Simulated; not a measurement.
# H-SiSi-Cl chair monolayer in a perpendicular field

Wanted: the out-of-plane response of the H-SiSi-Cl chair monolayer. A positive field points along +c.

Calculated with an electronic-structure code; plane-wave DFT, PBE-D3(BJ), built-in PAW.

## (1) The structure

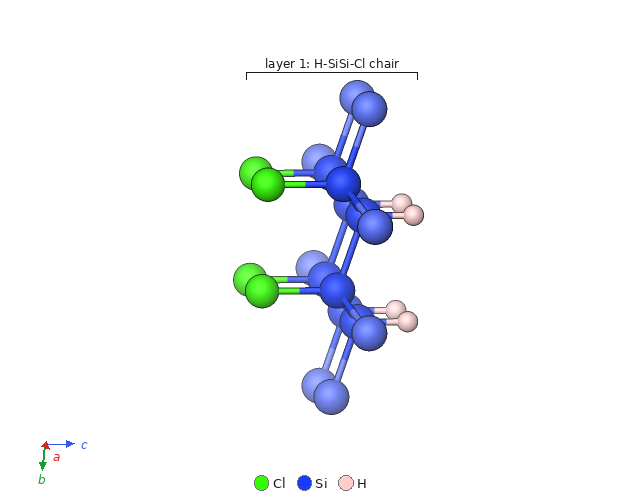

The starting structure, seen from the side, with the c axis across the page (chlorine green, silicon blue, hydrogen pink). 2×2×1 cells are drawn. Some periodic images of atoms are drawn too.

The cell holds 4 atoms: 1 Cl, 2 Si and 1 H. Its edges and angles: a = 3.663 Å, b = 3.663 Å, c = 39.590 Å, α = 90.0°, β = 90.0°, γ = 120.0°. Vacuum lies along c.

## (2) Relaxing the slab

The starting cell is a guess, so the in-plane lattice and the atoms are relaxed first, with the slab cut off from its images along the normal.

Contents of input.yaml:

```yaml
crystal:
  lattice:
    - [3.663, 0.0, 0.0]
    - [-1.8315, 3.1722510541, 0.0]
    - [0.0, 0.0, 39.5899999981]
  atoms:
    - { symbol: Cl, position: [0.6666666667, 0.3333333333, 0.4458196514] }
    - { symbol: Si, position: [0.6666666667, 0.3333333333, 0.4996211164] }
    - { symbol: Si, position: [0.3333333333, 0.6666666667, 0.5183127052] }
    - { symbol: H, position: [0.3333333333, 0.6666666667, 0.5541803486] }
  periodic: [true, true, false]
kpoints:
  mp_grid: { grid: [12, 12, 1] }
hamiltonian:
  xc: pbe
  dispersion: d3bj
scf:
  occupations: { method: fermi_dirac, width: 0.05 }
  convergence: { dr2_threshold: 1.0e-09 }
relax:
  f_tol: 0.004
  max_steps: 90
  cell: {}
output:
  write_potential: true
  write_density: true
  volumetric_format: npy
```

Run with:

```
> dft run input.yaml --threads 2 --pin off --max-ram 3072MiB --backend cpu --events-out ev --progress --plain --runs-dir out
```

Numbers of over 12 decimals in the logs are rounded to 6 here.

What it wrote:

```text
Warning: relax.cell: scf.convergence.dr2_threshold = 1e-9 eV is looser than the 1.95882452847e-10 eV advised for a relaxation that steers and ends on the stress (1e-10 eV for each atom of the cell: 4, times the square of relax.cell.stress_2d_tol = 0.05 N/m over 14.3 Å (the atoms' height at the walk's start and 5 Å past either face), 3.499e-2 GPa, over a crystal's default 0.05). What an SCF threshold leaves in a stress goes as its square root, and in the free energy as the threshold itself, and one threshold admits the most on a small cell: [figures from the program's tests cut] Set scf.convergence.dr2_threshold to 1.95882452847e-10 eV or tighter. [rest of the remark cut]
Engine: dft, aarch64-unknown-linux-gnu
Pseudopotentials: kind: paw
Pseudopotential: Cl, paw, valence charge 7, recommended cutoff 420 eV (normal), Cl.paw
Pseudopotential: Si, paw, valence charge 4, recommended cutoff 420 eV (normal), Si.paw
Pseudopotential: H, paw, valence charge 1, recommended cutoff 420 eV (normal), H.paw
Functional definition: PBE
  parameter kappa = 0.804
  parameter beta = 0.066725
  exchange = pbe_x(kappa = kappa, mu = beta*pi^2/3)
  correlation = pbe_c(beta = beta)
Crystal: 4 atoms, lattice volume = 460.034 Å³
Basis set: ecut = 420 eV, 8929 PW (Γ), exchange–correlation on 50×50×540 points (8 copies of the dense FFT grid, shifted against one another)
Bands: 12, of which v1, the nominal top of the filled ones, is band 8 counted from 1 (7 counted from 0)
Symmetry: 6 space group operations
Space group: P3m1 (ITA 156), of the structure as read, at distance tolerance 7.7e-5 Å
k-points: 19 of 144 (time reversal used)
Non-local potential: Cl, projectors of the file, l = 0: 2, l = 1: 2, l = 2: 2
Non-local potential: Si, projectors of the file, l = 0: 2, l = 1: 2, l = 2: 2
Non-local potential: H, projectors of the file, l = 0: 2, l = 1: 1
PAW form: soft (Blöchl's): semilocal exchange-correlation on the pseudo side does not see the compensation charge
PAW one-centre angular grid: Cl, 110 points (default); XC on 64 Gauss nodes
PAW one-centre angular grid: Si, 110 points (default); XC on 64 Gauss nodes
PAW one-centre angular grid: H, 110 points (default); XC on 64 Gauss nodes
Initial density: superposition of atomic densities (neutral atoms: chi_scale 0, normalization atom), corrected by the library's trained network
Initial wavefunctions: pseudopotential atomic-orbital guess
Functional: x = pbe(κ = 0.804, μ = 0.219515), c = pbe(β = 0.066725)
SCF iter   1: F=—  HF=-2368.455972 eV  |F-HF|=—  |Δ(HF+E_count)|=         —  Δρ=1.40e-3  dr2=7.21e-2  ethr=1.77e-3  ⟨swp⟩=12.7  Hψ=2677  notcnv=0
preconditioner: auto → Resta (q_TF=auto, 1.559 Å⁻¹)  ε∞=1.5  [insulator: Δε(μ)=1.788 eV  Ē_g=9.666 eV  σ=0.050 eV  W_gap=1.00  n_scr=18 (ndim 8)  ℏωp=6.9 eV  f_vac=0.805  D(μ)=0.00/eV (n_scr^D=0)  ε∞_Penn≈1.5  vacuum switching on, ρ_ref=6.8e-3 e/Å³]
SCF iter   2: F=—  HF=-2368.454996 eV  |F-HF|=—  |Δ(HF+E_count)|=   9.76e-4  Δρ=1.45e-3  dr2=6.81e-2  ethr=4.51e-4  ⟨swp⟩=4.4  Hψ=630  notcnv=0
SCF iter   3: F=—  HF=-2368.443907 eV  |F-HF|=—  |Δ(HF+E_count)|=   1.11e-2  Δρ=3.44e-4  dr2=5.91e-4  ethr=4.26e-4  ⟨swp⟩=3.3  Hψ=400  notcnv=0
SCF iter   4: F=—  HF=-2368.444326 eV  |F-HF|=—  |Δ(HF+E_count)|=   4.19e-4  Δρ=1.07e-4  dr2=5.20e-5  ethr=3.69e-6  ⟨swp⟩=3.4  Hψ=613  notcnv=0
SCF iter   5: F=—  HF=-2368.444415 eV  |F-HF|=—  |Δ(HF+E_count)|=   8.85e-5  Δρ=3.87e-5  dr2=5.43e-6  ethr=3.25e-7  ⟨swp⟩=2.6  Hψ=442  notcnv=0
SCF iter   6: F=—  HF=-2368.444426 eV  |F-HF|=—  |Δ(HF+E_count)|=   1.07e-5  Δρ=6.68e-6  dr2=2.82e-7  ethr=3.40e-8  ⟨swp⟩=3.1  Hψ=505  notcnv=0
SCF iter   7: F=—  HF=-2368.444436 eV  |F-HF|=—  |Δ(HF+E_count)|=   1.04e-5  Δρ=1.73e-6  dr2=1.83e-8  ethr=1.76e-9  ⟨swp⟩=2.8  Hψ=436  notcnv=0
SCF iter   8: F=—  HF=-2368.444436 eV  |F-HF|=—  |Δ(HF+E_count)|=   3.75e-8  Δρ=6.33e-7  dr2=2.23e-9  ethr=1.14e-10  ⟨swp⟩=2.9  Hψ=476  notcnv=0
SCF iter   9: F=-2368.444436 eV  HF=-2368.444436 eV  |F-HF|=6.28e-11  |Δ(HF+E_count)|=   6.71e-9  Δρ=1.12e-7  dr2=7.02e-11  ethr=6.25e-12  ⟨swp⟩=10.7  Hψ=1661  notcnv=0
SCF 1 converged in 9 iterations: F = -2368.444436 eV  dr2 = 7.02e-11
  greatest PAW one-centre occupation: 0.910 electrons in one spin orbital (limit 2), on the Cl atom at site 0 (counted from 0), in its partial waves of l = 0
relax step   1: F+E_penalty+E_count = -2368.44443599 eV  Δ(F+E_penalty+E_count) = +0.000e0 eV  max|allowed force component| = 1.829e0 eV/Å  Δτ_max = 0.0000 Å  P = +6.343 N/m  Ω = 460.034 Å³  fix = [c, alpha, beta]  reactions: c +0.000 N/m  (9 SCF iters, accepted)
Crystal: 4 atoms, lattice volume = 487.740 Å³
Basis set: ecut = 420 eV, 9565 PW (Γ), exchange–correlation on 50×50×540 points (8 copies of the dense FFT grid, shifted against one another)
Initial density: handed on by an earlier stage of this run
Initial wavefunctions: those handed on with the density
iter 1 solved again at ethr=2.03e-4 eV; its pass at ethr=3.10e-3 eV (dr2=3.25e-2 eV) is discarded
SCF iter   1: F=—  HF=-2368.730305 eV  |F-HF|=—  |Δ(HF+E_count)|=         —  Δρ=2.31e-3  dr2=3.26e-2  ethr=2.03e-4  ⟨swp⟩=2.1  Hψ=2397  notcnv=0
preconditioner: auto → Resta (q_TF=auto, 1.544 Å⁻¹)  ε∞=1.6  [insulator: Δε(μ)=1.834 eV  Ē_g=8.392 eV  σ=0.050 eV  W_gap=1.00  n_scr=18 (ndim 8)  ℏωp=6.3 eV  f_vac=0.811  D(μ)=0.00/eV (n_scr^D=0)  ε∞_Penn≈1.6  vacuum switching on, ρ_ref=5.1e-3 e/Å³]
SCF iter   2: F=—  HF=-2368.720867 eV  |F-HF|=—  |Δ(HF+E_count)|=   9.44e-3  Δρ=9.48e-4  dr2=4.86e-3  ethr=2.03e-4  ⟨swp⟩=3.4  Hψ=452  notcnv=0
SCF iter   3: F=—  HF=-2368.719784 eV  |F-HF|=—  |Δ(HF+E_count)|=   1.08e-3  Δρ=2.55e-4  dr2=5.46e-4  ethr=3.04e-5  ⟨swp⟩=2.9  Hψ=486  notcnv=0
SCF iter   4: F=—  HF=-2368.719720 eV  |F-HF|=—  |Δ(HF+E_count)|=   6.41e-5  Δρ=8.58e-5  dr2=7.32e-5  ethr=3.41e-6  ⟨swp⟩=2.5  Hψ=386  notcnv=0
SCF iter   5: F=—  HF=-2368.719622 eV  |F-HF|=—  |Δ(HF+E_count)|=   9.78e-5  Δρ=3.69e-5  dr2=2.67e-5  ethr=4.57e-7  ⟨swp⟩=2.6  Hψ=425  notcnv=0
SCF iter   6: F=—  HF=-2368.719620 eV  |F-HF|=—  |Δ(HF+E_count)|=   1.92e-6  Δρ=1.69e-5  dr2=1.55e-6  ethr=1.67e-7  ⟨swp⟩=2.0  Hψ=297  notcnv=0
SCF iter   7: F=—  HF=-2368.719629 eV  |F-HF|=—  |Δ(HF+E_count)|=   9.56e-6  Δρ=5.13e-6  dr2=1.47e-7  ethr=9.67e-9  ⟨swp⟩=2.4  Hψ=394  notcnv=0
SCF iter   8: F=—  HF=-2368.719630 eV  |F-HF|=—  |Δ(HF+E_count)|=   1.76e-7  Δρ=9.61e-7  dr2=4.08e-9  ethr=9.18e-10  ⟨swp⟩=2.6  Hψ=438  notcnv=0
SCF iter   9: F=-2368.719630 eV  HF=-2368.719630 eV  |F-HF|=1.47e-10  |Δ(HF+E_count)|=   9.85e-9  Δρ=1.64e-7  dr2=1.90e-10  ethr=6.25e-12  ⟨swp⟩=11.5  Hψ=1781  notcnv=0
[...]
SCF iter   4: F=—  HF=-2368.778707 eV  |F-HF|=—  |Δ(HF+E_count)|=   3.22e-4  Δρ=6.84e-5  dr2=4.90e-5  ethr=1.33e-5  ⟨swp⟩=2.0  Hψ=306  notcnv=0
SCF iter   5: F=—  HF=-2368.778597 eV  |F-HF|=—  |Δ(HF+E_count)|=   1.10e-4  Δρ=3.46e-5  dr2=7.97e-6  ethr=3.07e-7  ⟨swp⟩=3.1  Hψ=441  notcnv=0
SCF iter   6: F=—  HF=-2368.778600 eV  |F-HF|=—  |Δ(HF+E_count)|=   3.17e-6  Δρ=1.34e-5  dr2=6.41e-7  ethr=4.98e-8  ⟨swp⟩=2.7  Hψ=411  notcnv=0
SCF iter   7: F=—  HF=-2368.778607 eV  |F-HF|=—  |Δ(HF+E_count)|=   7.00e-6  Δρ=1.97e-6  dr2=4.11e-8  ethr=4.01e-9  ⟨swp⟩=2.4  Hψ=394  notcnv=0
SCF iter   8: F=—  HF=-2368.778607 eV  |F-HF|=—  |Δ(HF+E_count)|=   1.73e-8  Δρ=4.83e-7  dr2=1.17e-9  ethr=2.57e-10  ⟨swp⟩=2.9  Hψ=477  notcnv=0
SCF iter   9: F=-2368.778607 eV  HF=-2368.778607 eV  |F-HF|=5.91e-12  |Δ(HF+E_count)|=   1.73e-9  Δρ=1.33e-7  dr2=1.47e-10  ethr=6.25e-12  ⟨swp⟩=10.8  Hψ=1703  notcnv=0
SCF 3 converged in 9 iterations: F = -2368.778607 eV  dr2 = 1.47e-10
relax step   3: F+E_penalty+E_count = -2368.77860670 eV  Δ(F+E_penalty+E_count) = -5.898e-2 eV  max|allowed force component| = 8.756e-2 eV/Å  Δτ_max = 0.0173 Å  P = +0.493 N/m  Ω = 508.900 Å³  energy of the carried Pulay correction = -2.017e-3 eV  fix = [c, alpha, beta]  reactions: c +0.000 N/m  (9 SCF iters, accepted)
[...]
relax step   4: F+E_penalty+E_count = -2368.78084503 eV  Δ(F+E_penalty+E_count) = -2.238e-3 eV  max|allowed force component| = 3.532e-2 eV/Å  Δτ_max = 0.0056 Å  P = +0.062 N/m  Ω = 514.692 Å³  energy of the carried Pulay correction = -2.243e-3 eV  fix = [c, alpha, beta]  reactions: c +0.000 N/m  (8 SCF iters, accepted)
[...]
relax step   5: F+E_penalty+E_count = -2368.78063077 eV  Δ(F+E_penalty+E_count) = +2.143e-4 eV  max|allowed force component| = 9.108e-2 eV/Å  Δτ_max = 0.0066 Å  P = -0.035 N/m  Ω = 514.732 Å³  energy of the carried Pulay correction = -2.245e-3 eV  fix = [c, alpha, beta]  (7 SCF iters, rejected (line search))
[...]
relax step   6: F+E_penalty+E_count = -2368.78092019 eV  Δ(F+E_penalty+E_count) = -7.516e-5 eV  max|allowed force component| = 2.220e-3 eV/Å  Δτ_max = 0.0022 Å  P = +0.002 N/m  Ω = 515.102 Å³  energy of the carried Pulay correction = -2.259e-3 eV  fix = [c, alpha, beta]  reactions: c +0.000 N/m  (7 SCF iters, accepted)
Basis set: ecut = 420 eV, 10165 PW (Γ), exchange–correlation on 54×54×540 points (8 copies of the dense FFT grid, shifted against one another)
Initial wavefunctions: pseudopotential atomic-orbital guess (no wavefunctions were taken with the density)
iter 1 solved again at ethr=1.37e-6 eV; its pass at ethr=3.10e-3 eV (dr2=2.19e-4 eV) is discarded
SCF iter   1: F=—  HF=-2368.783505 eV  |F-HF|=—  |Δ(HF+E_count)|=         —  Δρ=1.04e-4  dr2=4.43e-6  ethr=1.37e-6  ⟨swp⟩=4.4  Hψ=3459  notcnv=0
preconditioner: auto → Resta (q_TF=auto, 1.530 Å⁻¹)  ε∞=1.5  [insulator: Δε(μ)=1.872 eV  Ē_g=8.331 eV  σ=0.050 eV  W_gap=1.00  n_scr=18 (ndim 8)  ℏωp=6.1 eV  f_vac=0.809  D(μ)=0.00/eV (n_scr^D=0)  ε∞_Penn≈1.5  vacuum switching on, ρ_ref=5.0e-3 e/Å³]
SCF iter   2: F=—  HF=-2368.784358 eV  |F-HF|=—  |Δ(HF+E_count)|=   8.53e-4  Δρ=5.25e-5  dr2=1.30e-6  ethr=2.77e-8  ⟨swp⟩=2.8  Hψ=453  notcnv=0
SCF iter   3: F=—  HF=-2368.784796 eV  |F-HF|=—  |Δ(HF+E_count)|=   4.38e-4  Δρ=1.51e-5  dr2=1.44e-6  ethr=8.14e-9  ⟨swp⟩=2.5  Hψ=414  notcnv=0
SCF iter   4: F=—  HF=-2368.784843 eV  |F-HF|=—  |Δ(HF+E_count)|=   4.72e-5  Δρ=2.25e-6  dr2=4.03e-8  ethr=8.14e-9  ⟨swp⟩=2.4  Hψ=336  notcnv=0
SCF iter   5: F=—  HF=-2368.784844 eV  |F-HF|=—  |Δ(HF+E_count)|=   1.15e-6  Δρ=7.31e-7  dr2=1.49e-9  ethr=2.52e-10  ⟨swp⟩=3.0  Hψ=440  notcnv=0
SCF iter   6: F=-2368.784844 eV  HF=-2368.784844 eV  |F-HF|=3.50e-8  |Δ(HF+E_count)|=   5.84e-9  Δρ=2.69e-7  dr2=1.58e-10  ethr=6.25e-12  ⟨swp⟩=15.2  Hψ=2034  notcnv=0
SCF 7 converged in 6 iterations: F = -2368.784844 eV  dr2 = 1.58e-10
relax step   7: F+E_penalty+E_count = -2368.78484449 eV  Δ(F+E_penalty+E_count) = -3.924e-3 eV  max|allowed force component| = 6.115e-4 eV/Å  Δτ_max = 0.0000 Å  P = +0.045 N/m  Ω = 515.102 Å³  fix = [c, alpha, beta]  reactions: c +0.000 N/m  stress off target by 4.52e-2 N/m on what of the cell is left free  SCF on the basis re-selected at this cell (its energy is not comparable with the rows above)  (6 SCF iters)
basis re-selected at this cell: Δ(F+E_penalty+E_count) = -3.924e-3 eV, ΔP = +0.043 N/m vs the last step (what re-selecting the basis moved, of the pressure what is left beyond the Pulay correction that the steps carried, after the strain that the cell walked since its last selection, with what the two solves' SCF thresholds leave and, on support functions, any second-order correction that the steps lacked; it is no measure of the basis error at this ecutwfc). The dense FFT grid was sized anew with the basis: this SCF ran on 27×27×270 points, the steps before it on 25×25×270, so part of this shift can come from that change (see relax.cell in the input reference). [rest of the remark cut]
WARN: The output density's exchange-correlation potential varies sharply where the density is thin. Do not read a vacuum level from v_tot or v_xc, or from such a field of the output density. On a cell that repeats whose density bears no net charge and no dipole along the vacuum's axis use v_es (v_loc + v_h of the components); under efield.dipole_correction with no amplitude use v_es + v_field, which holds any externa [...]
SCF converged after 6 iterations
Free energy (F): -2368.784844 eV
Harris-Foulkes:  -2368.784844 eV  (|F-HF|=3.50e-8)
Internal energy: -2368.784844 eV  (E = F + TS)
E sigma→0 (E₀):  -2368.784844 eV
Fermi energy:    -4.522714 eV
--- Per-component energies (eV) ---
  E_band       = -176.380642
  E_kinetic    = 255.088025
  E_local      = -14918.139755  (includes V_loc(G=0)·N_el)
  E_nonlocal   = 81.759770
  E_hartree    = 7316.705816
  E_xc         = -225.777858
  E_vxc        = -226.059360  (∫ρ·V_xc dr)
  E_paw        = -1685.364351  (= ΣΔE_a)
  E_vpaw       = -2.440110  (= ΣTr[D̂ρ^β])
  E_aug_tail   = -0.001121  (compensation charges beyond the density's cutoff)
  E_ewald      = 6807.473285
  E_disp       = -0.528656  (pairwise vdW)
  E_smearing   = -0.000000  (= −TS)
  E_closure    = -0.000000  (closes the sum)
  Σ components = -2368.784844   (vs F -2368.784844, Δ=0.00e0)
--- Forces (eV/Å), atoms counted from 1 ---
  atom   1  Cl    -0.00000000    -0.00000000    -0.00061000
  atom   2  Si    -0.00000000     0.00000000     0.00051907
  atom   3  Si     0.00000000    -0.00000000    -0.00029248
  atom   4  H      0.00000000    -0.00000000     0.00038937
  max |Σ_I F_I| component: 5.96e-6 eV/Å
--- 2D stress c σ (N/m, compression-positive) ---
        0.045217       0.000000      -0.000000
        0.000000       0.045217       0.000000
       -0.000000       0.000000       0.000000
  P = ½ c Tr σ = 0.0452 N/m
--- Band table (eV; the first three rows and the last of 19) ---
  k-point 0: bands = [... 4 lower, -7.7921, -7.7921, -5.4404, -5.4404, -3.5685, -1.7294, -1.7254, -1.7254]
  k-point 1: bands = [... 4 lower, -7.9447, -7.8296, -5.9766, -5.5675, -3.2017, -1.8490 (-1.8490°), -1.4638, -1.4432]
  k-point 2: bands = [... 4 lower, -8.3660, -7.9315, -6.8149, -5.8493, -2.9604, -1.9493 (-1.9493°), -0.8542, -0.7215]
  k-point 18: bands = [... 4 lower, -9.3585, -9.3001, -7.7796, -7.6512, -1.9044, -1.0849, -0.2863, 1.1113]
  ° read free of the cell's end (the report's vacuum.weakly_bound_levels)
--- Relaxed structure (6 steps of the walk, 5 accepted, 1 SCFs on fresh bases) ---
  F+E_penalty+E_count = -2368.78484449 eV   max|allowed force component| = 6.115e-4 eV/Å   (the final SCF, on the basis selected at the relaxed cell)
  cell:  # Å, volume = 515.1022 Å³
    - [3.876044, 0.0, 0]
    - [-1.938022, 3.356752, 0]
    - [0, 0, 39.5899999981]
  atoms:
    - { symbol: Cl, position: [0.666667, 0.333333, 0.446508] }
    - { symbol: Si, position: [0.666667, 0.333333, 0.498819] }
    - { symbol: Si, position: [0.333333, 0.666667, 0.517308] }
    - { symbol: H, position: [0.333333, 0.666667, 0.555299] }
```

Wall time 41 s (2 threads of Arm Neoverse V1, shared host); peak memory 0.62 GiB.

Relaxation path:

| step | energy less that of the first step (eV) | largest force component (eV/Å) | volume (Å³) |
| --- | --- | --- | --- |
| 1 | 0.0000 | 1.8286 | 460.03 |
| 2 | -0.2752 | 0.5651 | 487.74 |
| 3 | -0.3342 | 0.0876 | 508.90 |
| 4 | -0.3364 | 0.0353 | 514.69 |
| 5 | -0.3362 | 0.0911 | 514.73 |
| 6 | -0.3365 | 0.0022 | 515.10 |
| 7* | -0.3404 | 0.0006 | 515.10 |

Relaxation steps marked * repeat the geometry before them on a plane-wave basis chosen anew for their cell, so energy and pressure can jump there. Relaxation step 5 was tried and not accepted.

Forces are held to the 6 operations that the run works with; a distortion that breaks them can't arise in this run.

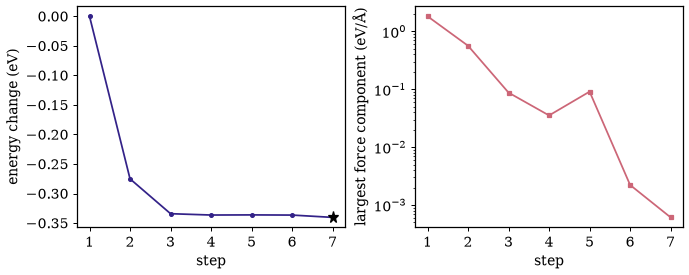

Energy and largest force along the relaxation. Stars mark steps on a basis chosen anew.

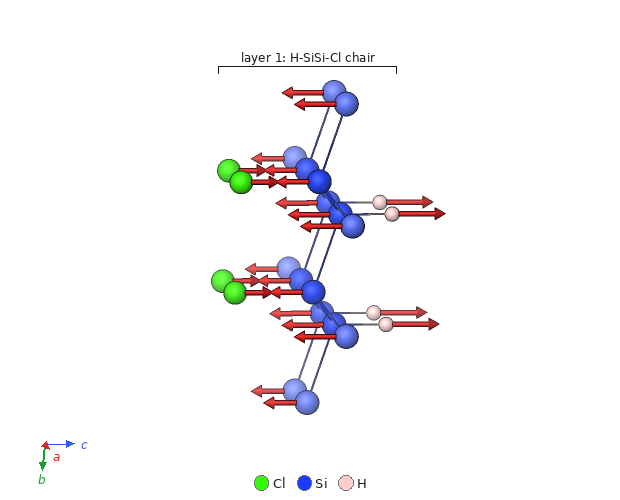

Displacements in the relaxation, exaggerated, measured against the changing cell; the longest in the cell stands for 0.04 Å. 2×2×1 cells are drawn. Some periodic images of atoms are drawn too.

| cell as run | before | after | change |
| --- | --- | --- | --- |
| a (Å) | 3.663 | 3.876 | +5.8 % |
| b (Å) | 3.663 | 3.876 | +5.8 % |

The atoms that moved most (Å, along periodic axes as changes of fractional coordinates times the final cell, across vacuum about the mean position):

| atom | dx | dy | dz | length |
| --- | --- | --- | --- | --- |
| H4 | 0.000 | 0.000 | 0.044 | 0.044 |
| Si3 | 0.000 | 0.000 | -0.040 | 0.040 |
| Si2 | 0.000 | 0.000 | -0.032 | 0.032 |
| Cl1 | 0.000 | 0.000 | 0.027 | 0.027 |

This step gave:

```
gap on the k-mesh : 1.872 eV
```

The lattice constant a goes from 3.663 to 3.876 Å.

[end of part 1 of 2]

[Logs are printed without paths, hosts, clocks, repeated set-up lines and the standing remarks that a program may print on its own settings, such as how far it seeks lower states.]

[Hosts, paths, dates, database ids (printed as entryN), source tags and the programs' standing remarks are cut or masked in the printed files.]

[Maps of the electrostatic potential energy from the program leave out the sawtooth potential of an applied field or a dipole correction, so their vacuum need not be flat; planar profiles and work functions include it.]
